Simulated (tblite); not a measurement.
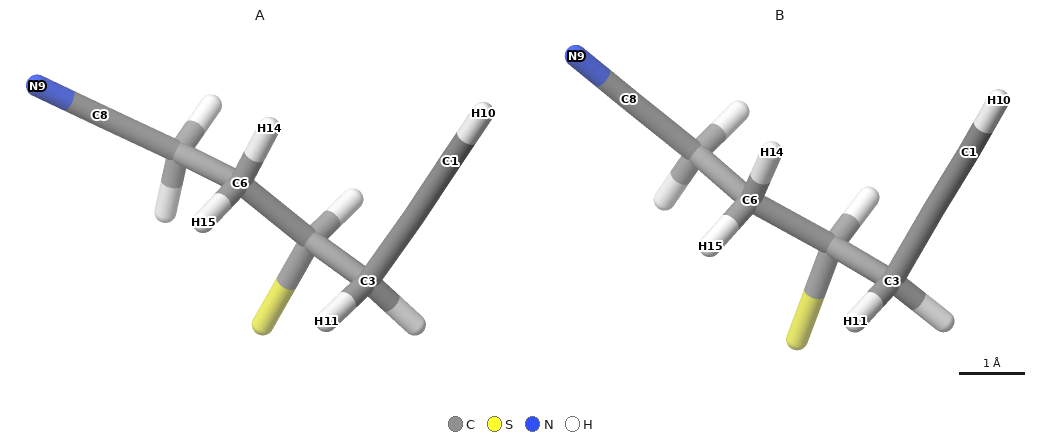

Two geometries of C7H8NS (charge −1), drawn at one scale. One is the start of a relaxation, the other its converged end. The picture is a stick view, seen at a tilt.

Computed with GFN2-xTB geometry optimisation, gas phase (tblite). 

Which geometry has the lower energy?

Answer. Structure A is the relaxed one. The atom that moves furthest after the best rigid fit is the N atom (0.57 Å). Largest moves by element: N 0.57 Å, H 0.49 Å, S 0.32 Å, C 0.32 Å. Near-neighbour distances that change, for instance: C–C 1.471 → 1.423 Å, C–S 1.848 → 1.811 Å, C–C 1.478 → 1.444 Å, C–H 1.085 → 1.112 Å. Among the angles between lasting bonds that change: C–C–H 111.0° → 104.1°, S–C–H 112.9° → 108.3°, C–C–C 113.0° → 108.7°. Over 81 geometry steps the energy falls by 23.1 kJ/mol. The run took 0.85 s on 1 thread of Intel(R) Xeon(R) Processor @ 2.70GHz, on a shared host.
